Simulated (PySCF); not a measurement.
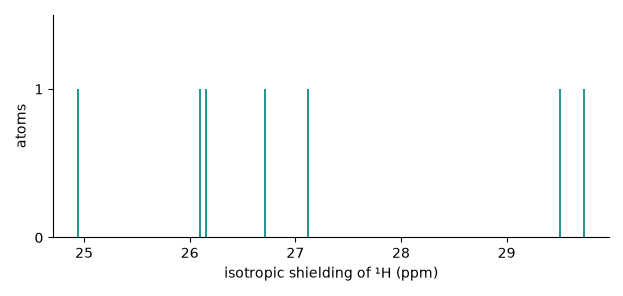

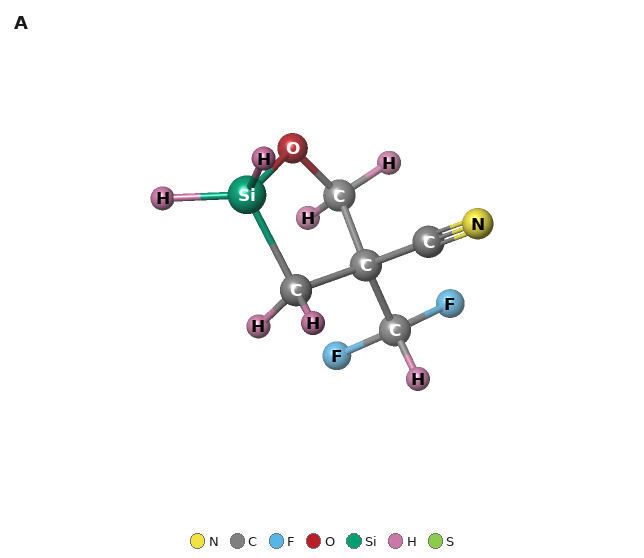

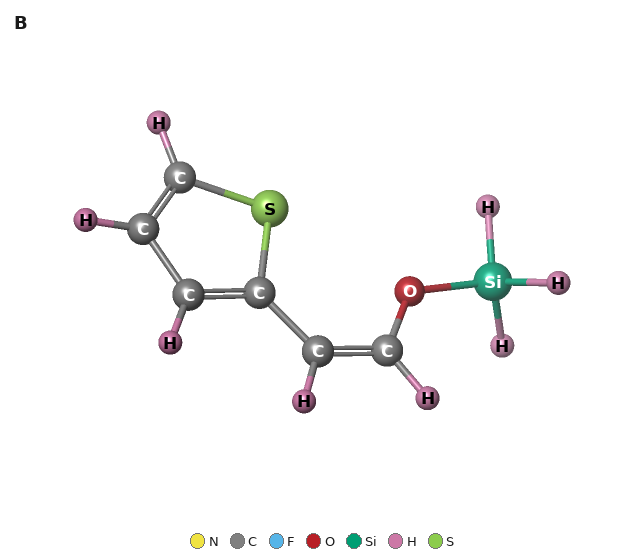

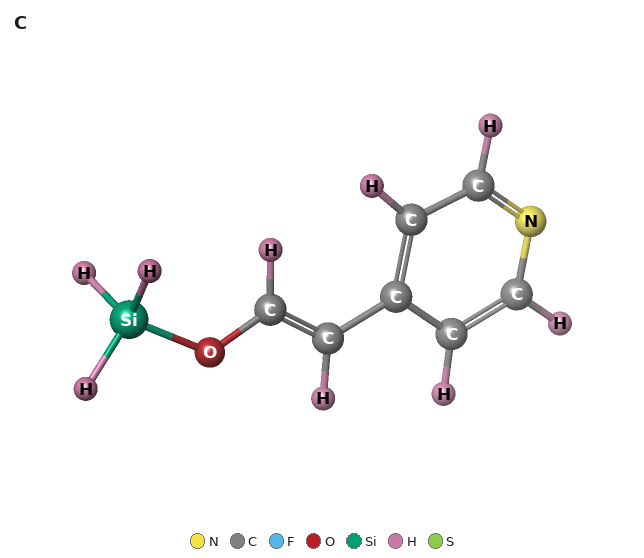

The sticks are computed shieldings of one of the molecules, for one fixed geometry (PBE0-D3(BJ)/def2-SVP) with near-equal lines merged to their mean. Low shielding means a high chemical shift. Method: GIAO PBE0/pcSseg-1 NMR shielding, non-relativistic, IEF-PCM dichloromethane (PySCF 2.14.0).

### Which molecule gives this pattern?

A, `N#C[C@]1(C(F)F)CO[SiH2]C1`. Its 7 H atoms give lines at 24.95, 26.09, 26.16, 26.71, 27.12, 29.51, 29.73 ppm.

Cost: 3 timed runs behind this (PBE0/pcSseg-1 NMR shielding; inputs of 17 to 19 atoms) needed 43 to 47 s of wall time each, on one thread of Arm Neoverse V1. The hosts were shared with other jobs.
